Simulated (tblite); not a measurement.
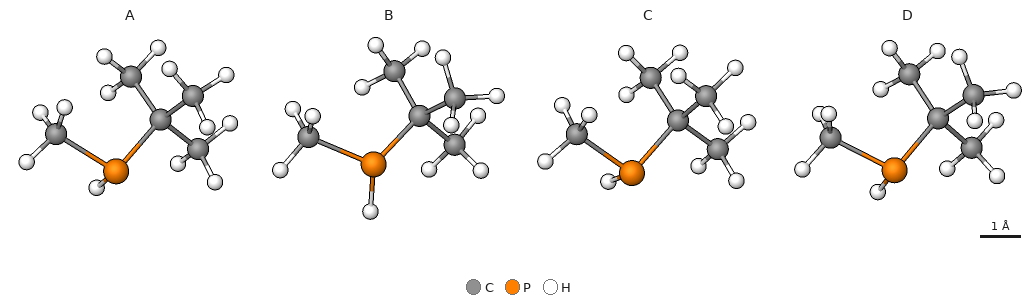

4 geometries from one relaxation of C5H13P, in shuffled order. A ball-and-stick model, seen at a tilt.

The calculation used GFN2-xTB geometry optimisation, gas phase in tblite 0.8.0. 

> Order the frames from highest to lowest energy.

B, D, A, C. They are steps 0, 17, 41, 117, at +1.364 eV, +0.180 eV, +0.048 eV relative to the last. The energy falls by 1.364 eV in 117 geometry steps. The largest move after the best rigid fit is that of an H atom, 1.09 Å. Largest moves by element: H 1.09 Å, C 0.30 Å, P 0.24 Å. Some distances before and after: C–P 1.841 → 1.892 Å, H–P 1.436 → 1.404 Å, C–H 1.117 → 1.089 Å, C–C 1.499 → 1.527 Å. Bond angles that change, for instance: C–P–H 113.0° → 94.4°, C–P–H 113.1° → 95.0°, C–P–C 113.9° → 102.5°. Among other motions, groups turn about C–C by about 40°.

Cost: the GFN2-xTB geometry optimisation behind this (19 atoms in its input) took 1.1 s (wall time) on one thread of Arm Neoverse N1, with a peak memory of 0.18 GiB. The host was shared with other jobs.
